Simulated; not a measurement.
# Si2N4: single-point calculation

Si2N4, set up with UKS LC-wPBE/LANL2DZ.

The geometry comes from this level: r2SCAN-D4/def2-SVP.

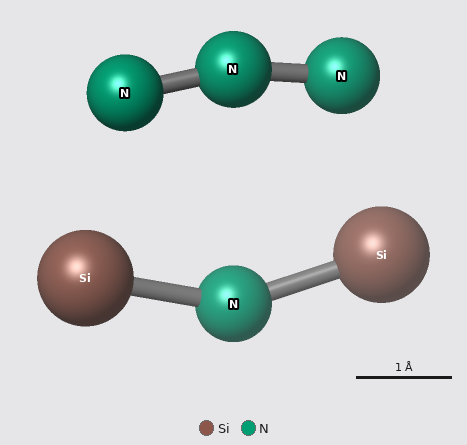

*The structure (ball-and-stick view, seen at a tilt).*

## The input
```yaml
crystal:
  periodic: [false, false, false]
  atoms:
    - {symbol: Si, position_ang: [-1.844341, 0.270728, -0.201980]}
    - {symbol: Si, position_ang: [0.630308, -1.764400, -0.073950]}
    - {symbol: N, position_ang: [-0.866634, -1.066216, -0.196949]}
    - {symbol: N, position_ang: [-0.246096, 1.555330, 0.102892]}
    - {symbol: N, position_ang: [0.762473, 0.938083, 0.173292]}
    - {symbol: N, position_ang: [1.564291, 0.066475, 0.196704]}
basis:
  gaussian: {orbitals: LANL2DZ, fitting: {mean_field: cc-pVTZ-jkfit}, nuclear_model: gaussian}
magnetization: {spin_polarized: true, initial_magnetization: 0}
hamiltonian: {xc: {name: LC-wPBE}}
scf: {omitted_lower_state_checks: [starts]}
```

Launch command:
```bash
dft run in.yaml --threads 2 --pin off --events-out ev --progress --plain --max-ram 4352MiB
```

## Log
```
Error: [file] can't be read: No such file or directory (os error 2)
```

## What the run reported

- outcome: refused by the program
- hardware: 2 threads of Arm Neoverse V2, 23 GiB of memory available, shared host

The input was spoiled on purpose: basis. The program refused the input: “[file] can't be read: No such file or directory (os error 2)”

The run behind this (6 atoms in its input) lasted 0.05 s of wall time on 2 threads of Arm Neoverse V2. The machine was shared with other jobs. The program was a development build.
